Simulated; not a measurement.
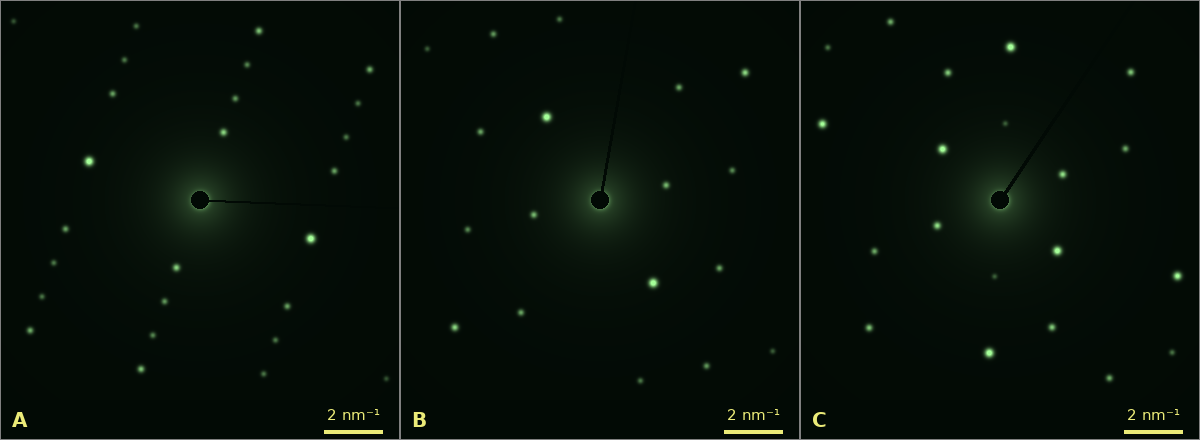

Computed electron diffraction patterns, 120 kV, single scattering only, B = 0.5 Å².

All three come from Cm₂Te₃, space group P-3m1 (No. 164), a = 4.87 Å, c = 7.98 Å (hexagonal axes). Structure: the geometry relaxed in a fixed cell with DFT PBEsol, scalar-relativistic, plane waves, PAW; the starting structure was generated, so it need not be a known form of this composition.

**Assign the zone axes [101], [201], [210] to A, B and C.**

A is [210]: rectangular net of 0 0 1 (itself too weak to see) at d = 7.98 Å and -1 2 0 at d = 2.43 Å, at 90.0°. B is [201]: centred rectangular net of 0 1 0 at d = 4.22 Å and 1 0 -2 at d = 2.90 Å, at 69.9°. C is [101]: centred rectangular net of 0 1 0 at d = 4.22 Å and 1 0 -1 at d = 3.73 Å, at 63.8°.

The PBEsol relaxation behind this (5 atoms in its input) took 15 s on 4 threads of Arm Neoverse V1, with a peak memory of 0.87 GiB. The host was shared, and the program was a development build.
